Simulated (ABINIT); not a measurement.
## Hubbard response calculation of FeO (part 1 of 2)

- system: FeO (P4/nmm, 4 atoms in the cell)
- method: Kohn-Sham DFT of a periodic cell, PBEsol, DFT+U, JTH PAW PBE v2.0, spin-polarised (ABINIT 10.8.3)

The structure was built on a prototype by a generator; it need not be a known phase. The run did not end well.

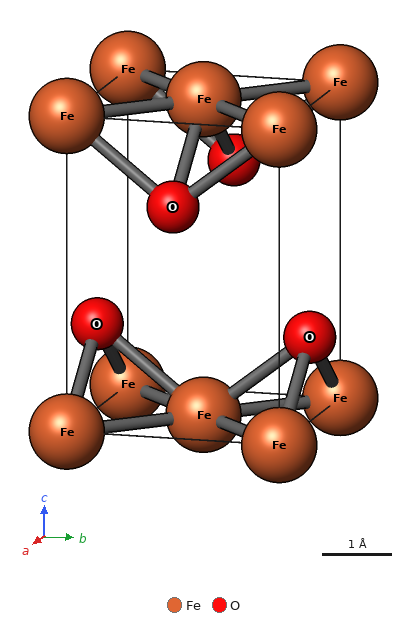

Fig. 1: The structure as given in the input (ball-and-stick view of the cell of the calculation, seen slightly off an axis). An atom can appear more than once, as a periodic image. Near neighbours in the periodic cell (some may lie outside the picture): Fe has 4 Fe at 2.30 Å and 4 O at 2.06 Å; O has 4 Fe at 2.06 Å.

## The input
```
# Pseudopotentials
pp_dirpath "./"
pseudos "Fe.GGA_PBE-JTH.xml, O.GGA_PBE-JTH.xml"

# Structure
acell 6.1416810532 6.1416810532 8.9925939968
rprim
     1.0000000000     0.0000000000     0.0000000000
     0.0000000000     1.0000000000     0.0000000000
     0.0000000000     0.0000000000     1.0000000000
ntypat 2
znucl 26 8
natom 4
typat 1 1 2 2
xred
            0.0            0.0            0.0
            1/2            1/2            0.0
            1/2            0.0   0.2670000000
            0.0            1/2   0.7330000000

# Plane-wave basis
ecut 26.0
pawecutdg 48.0
pawxcdev 0

# k points
kptopt 2
ngkpt 4 4 3
nshiftk 1
shiftk 0.0 0.0 0.0

# Exchange and correlation
ixc -116133

# Bands and occupations
nband 28
occopt 3
tsmear 0.05 eV

# Spin
nsppol 2
spinat
     0.0000000000     0.0000000000     3.0000000000
     0.0000000000     0.0000000000     3.0000000000
     0.0000000000     0.0000000000     0.0000000000
     0.0000000000     0.0000000000     0.0000000000
nsym 1

# DFT+U
usepawu 1
lpawu 2 -1
upawu 0.0 0.0 eV
jpawu 0.0 0.0 eV
dmatpuopt 1

# SCF cycle
nstep 120
nline 8
tolvrs 1.0e-9

# Output
prteig 0
prtebands 0
prtden 0
```

Launch command:
```bash
abinit gs.abi > log 2>&1
```

## The program's output
```
.Version 10.8.3 of ABINIT
 Symmetries : space group P1 (#  1); Bravais aP (primitive triclinic)
================================================================================
 Values of the parameters that define the memory need of the present run
     intxc =       0    ionmov =       0      iscf =      17    lmnmax =      18
     lnmax =       6     mgfft =      45  mpssoang =       3    mqgrid =    3001
     natom =       4  nloc_mem =       2    nspden =       2   nspinor =       1
    nsppol =       2      nsym =       1    n1xccc =       1    ntypat =       2
    occopt =       3   xclevel =       2
       mpw =        2160          nfft =       40500          nkpt =          26
 PAW method is used; the additional fine FFT grid is defined by:
   mgfftf=        60    nfftf =     96000
================================================================================
================================================================================

--------------------------------------------------------------------------------
------------- Echo of variables that govern the present computation ------------
--------------------------------------------------------------------------------
 -outvars: echo values of preprocessed input variables --------
            acell      6.1416810532E+00  6.1416810532E+00  8.9925939968E+00 Bohr
              amu      5.58470000E+01  1.59994000E+01
        dmatpuopt           1
             ecut      2.60000000E+01 Hartree
              ixc     -116133
           kptopt           2
         kptrlatt        4    0    0      0    4    0      0    0    3
          kptrlen      2.45667242E+01
            lpawu           2      -1
            natom           4
            nband          28
            ngfft          30      30      45
          ngfftdg          40      40      60
             nkpt          26
            nline           8
           nspden           2
           nsppol           2
            nstep         120
             nsym           1
           ntypat           2
           occopt           3
        pawecutdg      4.80000000E+01 Hartree
         pawxcdev           0
           prtden           0
        prtebands           0
           prteig           0
          spgroup           1
           spinat      0.0000000000E+00  0.0000000000E+00  3.0000000000E+00
                       0.0000000000E+00  0.0000000000E+00  3.0000000000E+00
                       0.0000000000E+00  0.0000000000E+00  0.0000000000E+00
                       0.0000000000E+00  0.0000000000E+00  0.0000000000E+00
           tolvrs      1.00000000E-09
           tsmear      1.83746611E-03 Hartree
            typat      1  1  2  2
          usepawu           1
           useylm           1
           xangst      0.0000000000E+00  0.0000000000E+00  0.0000000000E+00
                       1.6250188239E+00  1.6250188239E+00  0.0000000000E+00
                       1.6250188239E+00  0.0000000000E+00  1.2705664404E+00
                       0.0000000000E+00  1.6250188239E+00  3.4881093664E+00
            xcart      0.0000000000E+00  0.0000000000E+00  0.0000000000E+00
                       3.0708405266E+00  3.0708405266E+00  0.0000000000E+00
                       3.0708405266E+00  0.0000000000E+00  2.4010225971E+00
                       0.0000000000E+00  3.0708405266E+00  6.5915713997E+00
             xred      0.0000000000E+00  0.0000000000E+00  0.0000000000E+00
                       5.0000000000E-01  5.0000000000E-01  0.0000000000E+00
                       5.0000000000E-01  0.0000000000E+00  2.6700000000E-01
                       0.0000000000E+00  5.0000000000E-01  7.3300000000E-01
            znucl       26.00000    8.00000

================================================================================

 chkinp: Checking input parameters for consistency.

================================================================================
== DATASET  1 ==================================================================

--- !DatasetInfo
iteration_state: {dtset: 1, }
dimensions: {natom: 4, nkpt: 26, mband: 28, nsppol: 2, nspinor: 1, nspden: 2, mpw: 2160, }
cutoff_energies: {ecut:  26.0, pawecutdg:  48.0, }
electrons: {nelect:   4.40000000E+01, charge:   0.00000000E+00, occopt:   3.00000000E+00, tsmear:   1.83746611E-03, }
meta: {optdriver: 0, ionmov: 0, optcell: 0, iscf: 17, paral_kgb: 0, }
...

 Real(R)+Recip(G) space primitive vectors, cartesian coordinates (Bohr,Bohr^-1):
 R(1)=  6.1416811  0.0000000  0.0000000  G(1)=  0.1628219  0.0000000  0.0000000
 R(2)=  0.0000000  6.1416811  0.0000000  G(2)=  0.0000000  0.1628219  0.0000000
 R(3)=  0.0000000  0.0000000  8.9925940  G(3)=  0.0000000  0.0000000  0.1112026
 Unit cell volume ucvol=  3.3920286E+02 bohr^3
 Angles (23,13,12)=  9.00000000E+01  9.00000000E+01  9.00000000E+01 degrees

 Coarse grid specifications (used for wave-functions):

 getcut: wavevector=  0.0000  0.0000  0.0000  ngfft=  30  30  45
         ecut(hartree)=     26.000   => boxcut(ratio)=   2.12805

 Fine grid specifications (used for densities):

 getcut: wavevector=  0.0000  0.0000  0.0000  ngfft=  40  40  60
         ecut(hartree)=     48.000   => boxcut(ratio)=   2.08827

--- Pseudopotential description ------------------------------------------------
- pspini: atom type   1  psp file is ./Fe.GGA_PBE-JTH.xml
 Pseudopotential format is: paw10
 basis_size (lnmax)=  6 (lmn_size= 18), orbitals=   0   0   1   1   2   2
 Spheres core radius: rc_sph= 2.11531574
 Shapefunction is SIN type: shapef(r)=[sin(pi*r/rshp)/(pi*r/rshp)]**2
 Radius for shape functions =  1.80687083
 Compensation charge density is not taken into account in XC energy/potential

- pspini: atom type   2  psp file is ./O.GGA_PBE-JTH.xml
 Pseudopotential format is: paw10
 basis_size (lnmax)=  4 (lmn_size=  8), orbitals=   0   0   1   1
 Spheres core radius: rc_sph= 1.41465230
 Shapefunction is SIN type: shapef(r)=[sin(pi*r/rshp)/(pi*r/rshp)]**2
 Radius for shape functions =  1.20231231
 Compensation charge density is not taken into account in XC energy/potential

   3.13912831E+03                                ecore*ucvol(ha*bohr**3)
--------------------------------------------------------------------------------

 ******************************************
 DFT+U Method used: FLL
 ******************************************

================================================================================

--- !BeginCycle
iteration_state: {dtset: 1, }
solver: {iscf: 17, nstep: 120, nline: 8, wfoptalg: 10, }
tolerances: {tolvrs: 1.00E-09, }
...

     iter   Etot(hartree)      deltaE(h)  residm     nres2   difmagsph maxmagsph
 ETOT  1  -276.40373577461    -2.764E+02 2.162E+01 6.402E+02 1.044E+00 1.044E+00
 ETOT  2  -284.78783132964    -8.384E+00 1.534E-01 2.660E+03 9.990E-01 8.355E-02
 ETOT  3  -280.12351211911     4.664E+00 1.229E+00 1.368E+02 1.614E+00 1.659E+00
 ETOT  4  -281.41092002639    -1.287E+00 5.505E-01 9.565E+02 1.508E+00 1.159E+00
 ETOT  5  -280.39951413725     1.011E+00 1.005E-01 1.318E+02 3.247E-01 9.416E-01
 ETOT  6  -280.16545201309     2.341E-01 1.150E-02 1.347E+01 4.481E-01 1.084E+00
 ETOT  7  -280.30128517501    -1.358E-01 3.042E-03 1.480E+01 2.821E-01 1.206E+00
 ETOT  8  -280.28304214789     1.824E-02 3.835E-03 1.517E+01 2.273E-01 1.123E+00
 ETOT  9  -280.37072292836    -8.768E-02 2.332E-03 5.890E+00 1.447E-01 1.125E+00
 ETOT 10  -280.41274283852    -4.202E-02 2.629E-04 4.553E-01 4.868E-02 1.122E+00
[... 100 further cycles ...]
 ETOT  111  -280.78510974148    -2.568E-04 4.119E-06 1.551E-01 3.629E-02 6.535E-01
 ETOT  112  -280.78545927395    -3.495E-04 7.402E-05 6.064E-02 9.880E-02 7.397E-01
 ETOT  113  -280.78582705527    -3.678E-04 8.970E-06 9.055E-02 9.970E-02 8.197E-01
 ETOT  114  -280.78447980175     1.347E-03 1.675E-05 1.764E-01 3.592E-02 8.507E-01
 ETOT  115  -280.78452691718    -4.712E-05 1.152E-05 9.355E-02 1.017E-01 7.580E-01
 ETOT  116  -280.78567543108    -1.149E-03 1.914E-05 7.196E-02 2.018E-02 7.692E-01
 ETOT  117  -280.78552408611     1.513E-04 1.371E-05 5.570E-02 5.387E-02 7.228E-01
 ETOT  118  -280.78543052328     9.356E-05 1.919E-06 4.624E-02 3.355E-02 7.028E-01
 ETOT  119  -280.78548112797    -5.060E-05 1.328E-06 5.310E-02 1.949E-02 7.074E-01
 ETOT  120  -280.78511404248     3.671E-04 1.772E-05 9.598E-02 7.780E-02 6.428E-01

 Cartesian components of stress tensor (hartree/bohr^3)
  sigma(1 1)=  9.95761904E-05  sigma(3 2)= -2.86019295E-06
  sigma(2 2)=  9.95159704E-05  sigma(3 1)= -3.66642745E-06
  sigma(3 3)=  8.48400040E-04  sigma(2 1)= -1.16883340E-06

 scprqt:  WARNING -
  nstep=  120 was not enough SCF cycles to converge;
  density residual=  9.598E-02 exceeds tolvrs=  1.000E-09
```

Run time: the ABINIT run behind this (4 atoms in its input) lasted 22 min of wall time on one thread of Intel Xeon Platinum 8375C (Ice Lake). The host was shared with other jobs.
